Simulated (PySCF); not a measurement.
Si2NH8O2 (charge +1): geometry relaxation

Si2NH8O2, charge +1, computed with PBE0-D3(BJ)/def2-SVP geometry optimisation, gas phase (PySCF 2.14.0).

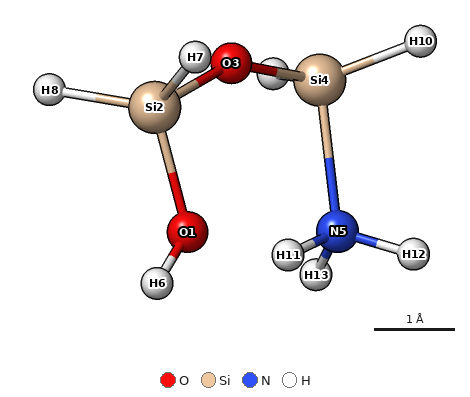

**Figure 1.** The input geometry (ball-and-stick view, seen at a tilt; atoms are numbered from 1 in the order of the input). Bond lengths as drawn: H–N 1.01 to 1.04 Å, H–O 0.99 Å, H–Si 1.42 to 1.45 Å, N–Si 1.94 Å and O–Si 1.63 to 1.65 Å.

Input
```
{"job": {"xc": "PBE0", "basis": "def2-SVP", "d3": "d3bj", "grid": 2, "kind": "geom", "shake": 0.01}, "charge": 1, "multiplicity": 1}
O     -1.709928     0.368170     0.165613
Si    -1.396346    -0.274246    -1.304488
O      0.228359    -0.496113    -1.107710
Si     1.606743    -0.384544    -0.241438
N      0.851624     0.388790     1.367141
H     -2.623583     0.661088     0.390064
H     -1.502517     0.700815    -2.367805
H     -1.928126    -1.597027    -1.427515
H      2.028126    -1.675913     0.243620
H      2.452666     0.654884    -0.707482
H     -0.162646     0.507832     1.191342
H      1.244415     1.312109     1.612078
H      0.921422    -0.183217     2.193984
```

The first line tells a small driver script what to run in PySCF; the rest is the geometry in Å.

Command:
```bash
OMP_NUM_THREADS=1 python <driver script> task.json out
```

Output
```
step   0  E = -788.09486037  max force = 0.047952
step   1  E = -788.10519818  max force = 0.013454
step   2  E = -788.10587891  max force = 0.005888
step   3  E = -788.10555974  max force = 0.007354
step   4  E = -788.10617366  max force = 0.002753
step   5  E = -788.10627671  max force = 0.001491
step   6  E = -788.10628928  max force = 0.000188
optimisation converged
```

Trajectory as extended XYZ (Å, eV, eV/Å), 7 frames, from step=0 to step=6
```
13
Properties=species:S:1:pos:R:3:forces:R:3 step=0 energy=-21445.15347
O    -1.7099    0.3682    0.1656   -1.6208   1.0600   1.6757
Si   -1.3963   -0.2742   -1.3045    0.9932  -0.1118  -0.5320
O     0.2284   -0.4961   -1.1077    1.5317  -0.2122   0.0361
Si    1.6067   -0.3845   -0.2414   -2.4658  -0.1322   0.2757
N     0.8516    0.3888    1.3671    0.5280   0.6609  -0.4291
H    -2.6236    0.6611    0.3901    0.9546  -0.2743  -0.1268
H    -1.5025    0.7008   -2.3678   -0.4826   0.3225  -0.6010
H    -1.9281   -1.5970   -1.4275   -0.7496  -0.8011  -0.3486
H     2.0281   -1.6759    0.2436    0.6065  -0.5241   0.1157
H     2.4527    0.6549   -0.7075    1.0339   0.6824  -0.3555
H    -0.1626    0.5078    1.1913   -0.3572   0.0986  -0.2845
H     1.2444    1.3121    1.6121   -0.1670  -0.2497  -0.0696
H     0.9214   -0.1832    2.1940    0.1951  -0.5188   0.6440
13
Properties=species:S:1:pos:R:3:forces:R:3 step=1 energy=-21445.43477
O    -1.6730    0.3861    0.1946    0.6482  -0.2302  -0.2540
Si   -1.3496   -0.2883   -1.3260   -0.1882   0.0603  -0.1562
O     0.2994   -0.5370   -1.1915   -0.4141  -0.0002  -0.1605
Si    1.5824   -0.3908   -0.2242    0.6919  -0.1474   0.0349
N     0.8234    0.3837    1.3118   -0.1263  -0.0193   0.2511
H    -2.5603    0.6590    0.4239   -0.4531   0.1435   0.1320
H    -1.6398    0.6686   -2.4184    0.1017   0.0467   0.0700
H    -2.0478   -1.5752   -1.5178    0.0458  -0.0879   0.0975
H     2.1946   -1.6545    0.2351   -0.1977  -0.0751   0.0396
H     2.6039    0.5723   -0.6619   -0.0441   0.1992  -0.1008
H    -0.2008    0.4982    1.0882   -0.1170   0.0254   0.0843
H     1.1934    1.3060    1.5592    0.0679   0.0713  -0.0179
H     0.8964   -0.2020    2.1521   -0.0150   0.0137  -0.0199
13
Properties=species:S:1:pos:R:3:forces:R:3 step=2 energy=-21445.45330
O    -1.6103    0.3922    0.1760   -0.3028   0.0743   0.0751
Si   -1.3546   -0.2963   -1.3466    0.0739  -0.0198  -0.0782
O     0.2910   -0.5420   -1.2123    0.0416  -0.0514  -0.0781
Si    1.5762   -0.3853   -0.2353    0.1930  -0.0016   0.0346
N     0.8053    0.3777    1.3260    0.0737   0.0009   0.1591
H    -2.4926    0.6830    0.4419    0.0180  -0.0187  -0.0306
H    -1.6335    0.6609   -2.4388    0.0005   0.0238   0.0332
H    -2.0463   -1.5949   -1.4949   -0.0034   0.0031   0.0496
H     2.1672   -1.6573    0.2277   -0.1033  -0.0291   0.0166
H     2.5753    0.6075   -0.6796   -0.0803   0.0607  -0.0139
H    -0.2264    0.4923    1.1264    0.0175  -0.0227  -0.1300
H     1.1795    1.3007    1.5731    0.0283  -0.0183  -0.0227
H     0.8916   -0.2122    2.1613    0.0433  -0.0012  -0.0147
13
Properties=species:S:1:pos:R:3:forces:R:3 step=3 energy=-21445.44461
O    -1.6987    0.3970    0.1411   -0.1402   0.0794   0.1407
Si   -1.3711   -0.2979   -1.3641   -0.0467   0.0441   0.1749
O     0.2754   -0.5306   -1.1982    0.2812   0.0480   0.2276
Si    1.5783   -0.3809   -0.2310   -0.1418  -0.0411  -0.2535
N     0.8591    0.3790    1.3657   -0.3782   0.0666  -0.1287
H    -2.6016    0.6741    0.3689    0.3184  -0.1049  -0.0934
H    -1.6244    0.6564   -2.4628   -0.0082  -0.0034  -0.0418
H    -2.0392   -1.6105   -1.5069    0.0088   0.0162  -0.0287
H     2.1387   -1.6703    0.2200   -0.0115   0.0102   0.0141
H     2.5596    0.6246   -0.6969   -0.0703  -0.0316   0.0512
H    -0.1772    0.5083    1.1930    0.2380  -0.0347  -0.0447
H     1.2583    1.2952    1.6032   -0.0457  -0.0266  -0.0202
H     0.9652   -0.2183    2.1929   -0.0038  -0.0223   0.0025
13
Properties=species:S:1:pos:R:3:forces:R:3 step=4 energy=-21445.46132
O    -1.6650    0.3973    0.1615   -0.0774   0.0438   0.0776
Si   -1.3595   -0.2943   -1.3505   -0.0040  -0.0015   0.0634
O     0.2874   -0.5347   -1.2030    0.0980   0.0184   0.0675
Si    1.5839   -0.3842   -0.2351   -0.0209  -0.0051  -0.0697
N     0.8331    0.3761    1.3438   -0.1047   0.0226  -0.0462
H    -2.5608    0.6767    0.3997    0.1416  -0.0472  -0.0404
H    -1.6219    0.6639   -2.4442   -0.0121   0.0001  -0.0203
H    -2.0357   -1.6028   -1.4903    0.0004   0.0179  -0.0148
H     2.1448   -1.6700    0.2252   -0.0106   0.0027   0.0032
H     2.5657    0.6239   -0.6901   -0.0522  -0.0212   0.0272
H    -0.1981    0.4965    1.1479    0.0726  -0.0052  -0.0337
H     1.2209    1.2955    1.5851   -0.0298  -0.0178  -0.0101
H     0.9276   -0.2177    2.1751   -0.0008  -0.0074  -0.0037
13
Properties=species:S:1:pos:R:3:forces:R:3 step=5 energy=-21445.46412
O    -1.6411    0.3874    0.1812   -0.0334   0.0165  -0.0032
Si   -1.3496   -0.2903   -1.3411    0.0213  -0.0244  -0.0144
O     0.2975   -0.5374   -1.2076   -0.0278   0.0049  -0.0301
Si    1.5890   -0.3896   -0.2358    0.0174   0.0089   0.0468
N     0.8160    0.3776    1.3252    0.0767  -0.0009   0.0030
H    -2.5316    0.6660    0.4289    0.0015  -0.0015   0.0029
H    -1.6212    0.6790   -2.4237   -0.0031   0.0006  -0.0003
H    -2.0343   -1.5925   -1.4885   -0.0039   0.0044  -0.0046
H     2.1436   -1.6747    0.2330   -0.0050  -0.0021  -0.0042
H     2.5712    0.6182   -0.6816   -0.0082   0.0002  -0.0063
H    -0.2106    0.4957    1.1060   -0.0281  -0.0058   0.0108
H     1.1968    1.2987    1.5679   -0.0004  -0.0019   0.0013
H     0.8964   -0.2118    2.1610   -0.0071   0.0012  -0.0017
13
Properties=species:S:1:pos:R:3:forces:R:3 step=6 energy=-21445.46446
O    -1.6465    0.3943    0.1753    0.0069  -0.0014   0.0023
Si   -1.3517   -0.2910   -1.3429    0.0082  -0.0005  -0.0013
O     0.2954   -0.5362   -1.2062   -0.0079   0.0028  -0.0059
Si    1.5880   -0.3877   -0.2354    0.0080  -0.0012   0.0096
N     0.8209    0.3747    1.3304    0.0094  -0.0082  -0.0007
H    -2.5375    0.6733    0.4202   -0.0050   0.0005   0.0032
H    -1.6220    0.6732   -2.4305   -0.0017  -0.0012  -0.0008
H    -2.0356   -1.5939   -1.4870   -0.0017   0.0009  -0.0021
H     2.1457   -1.6731    0.2290   -0.0043  -0.0018  -0.0017
H     2.5665    0.6224   -0.6832   -0.0030   0.0031  -0.0014
H    -0.2073    0.4906    1.1174   -0.0039   0.0057  -0.0022
H     1.2007    1.2960    1.5735   -0.0043   0.0019  -0.0001
H     0.9057   -0.2164    2.1645   -0.0007  -0.0005   0.0011
```

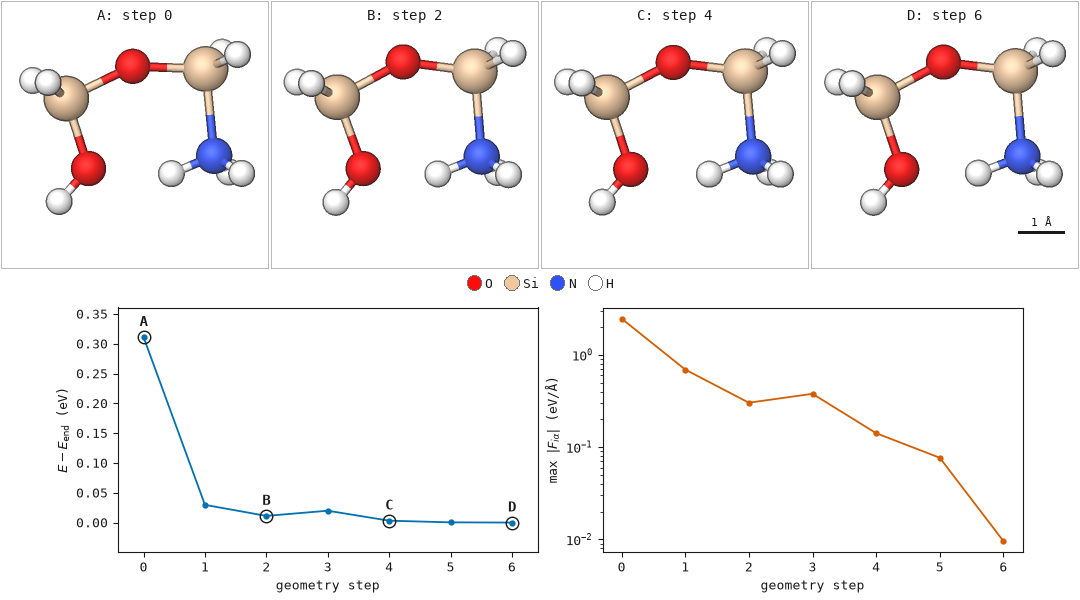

**Figure 2.** Frames of the relaxation (ball-and-stick view, seen on its broad side) above the curves, on which the letters mark them (steps are counted from 0).

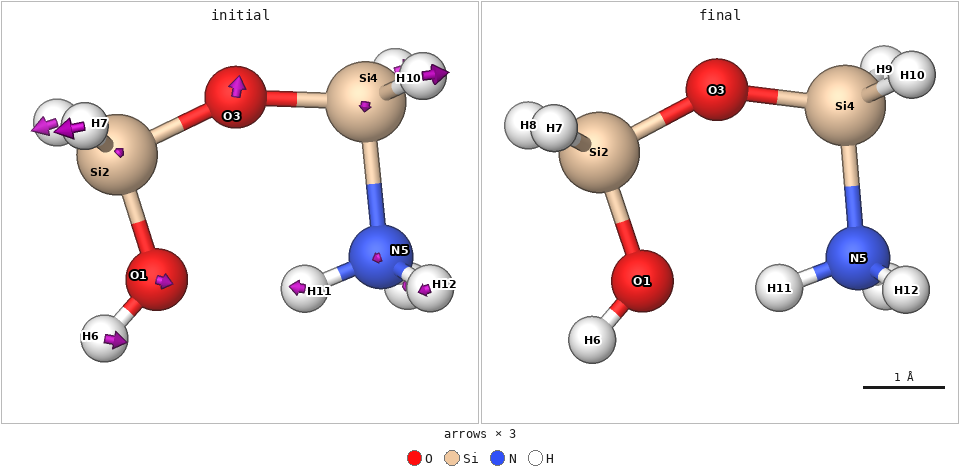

**Figure 3.** Before (left) and after (right) the relaxation, at one scale (ball-and-stick view, seen on its broad side). The pink arrows give the displacements, magnified 3 times. After 6 geometry steps the energy has fallen by 0.311 eV. Largest force component: 2.5 eV/Å at the start, 0.0096 eV/Å at the end. H7 moves most after the best rigid fit: 0.14 Å. Largest moves by element: H 0.14 Å, O 0.10 Å, Si 0.05 Å, N 0.04 Å. Among the contacts that change: Si4–H10 1.419 → 1.476 Å, O1–Si2 1.635 → 1.692 Å, Si2–H8 1.431 → 1.479 Å, Si4–N5 1.938 → 1.903 Å. Among the angles that change: H9–Si4–H10 126.3° → 116.2°, H7–Si2–H8 122.2° → 114.7°, Si2–O3–Si4 152.3° → 145.1°. (Atoms are counted from 1 in the order of the input.)

Results in brief

| quantity | value |
| --- | --- |
| outcome | converged |
| total energy | −788.106289 hartree |
| point group | Cs |
| hardware | 1 CPU thread, shared host |
| wall time | 57 s |
| peak memory | 0.63 GiB |

Hardware: one thread of Arm Neoverse V1. The machine was shared with other jobs.
